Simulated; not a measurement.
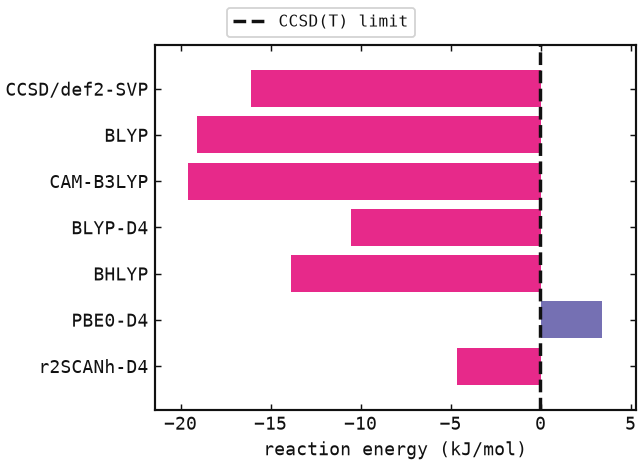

Electronic reaction energy of SnNH₅SO ([NH2][SnH]([OH])[SH]) + HF (F) → SnNH₄OF ([NH2][SnH]([OH])[F]) + H₂S (S) (SMILES in brackets) at several levels (functionals in def2-TZVPP unless a basis is named), isolated molecules at PBE0-D4 triple-zeta geometries, minima by their frequencies, no zero-point or thermal terms. The line is frozen-core CCSD(T) at the basis limit (MP2 extrapolated from triple and quadruple zeta, plus CCSD(T) less MP2 in a smaller set). No dispersion term is added to BLYP, CAM-B3LYP and BHLYP. The distance of CCSD/def2-SVP to the limit includes basis error. Core potentials past Kr.

Question: Which level comes closest to the line (CCSD(T) limit), and which misses most?

Answer: Closest PBE0-D4 (3.4 kJ/mol), against 0.0 kJ/mol; farthest CAM-B3LYP (−19.6 kJ/mol).

Question: What do zero-point energy and temperature add?

Answer: Zero-point change −3.7 kJ/mol; at 298.15 K and 1 bar the CCSD(T) limit plus thermal terms gives an enthalpy of reaction of −5.5 and a free energy of −6.1 kJ/mol (harmonic PBE0-D4 modes, ideal gas).

Caveats: outer-core shells are correlated without core-valence functions, which makes the correlated values less sure; spin-orbit coupling is left out, and with Sn it can shift these values.
